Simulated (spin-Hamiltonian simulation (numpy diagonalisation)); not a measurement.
# Simulated EPR of Pb³⁺

The curve is the simulated first-derivative EPR signal of Pb³⁺ (an ion with a single 6s electron) in a powder at 9.5 GHz. The parameters are chosen ones, not those of a real sample.

Parameters: spin S = 1/2; g = 2.0008; A(²⁰⁷Pb) = 37640, 37340 and 37390 MHz along x, y and z for the 22.1 % of Pb atoms that are ²⁰⁷Pb; four neighbouring N atoms with an isotropic coupling of 12.2 MHz and a dipolar one of 1.20 MHz to ¹⁴N; line width 7.9 mT from peak to peak.

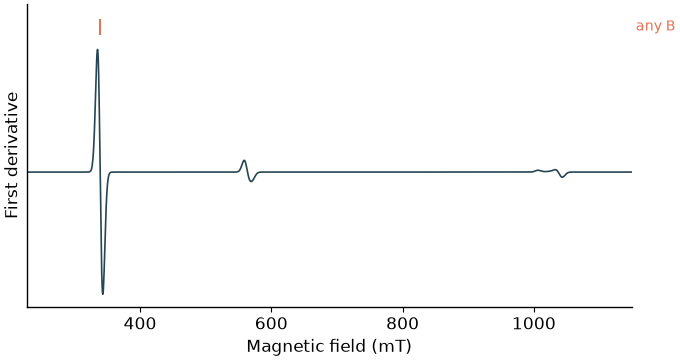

The mark above the curve shows the computed position, which hardly depends on the direction of the field, hyperfine splitting left out. Only 22.1 % of Pb atoms are ²⁰⁷Pb. The hyperfine coupling to ²⁰⁷Pb, 37.5 GHz, is larger than the microwave quantum of 9.5 GHz, so its lines don't lie evenly about the field of 339.2 mT that g alone would give. Within the plot the strongest are computed at 561.9 and 1037.6 mT for a field along z. The strong signal near 339 mT belongs to Pb atoms without a nuclear spin. The ¹⁴N neighbours couple by only 0.44 mT a step, under the line width of 7.9 mT, so they broaden the lines without splitting them.
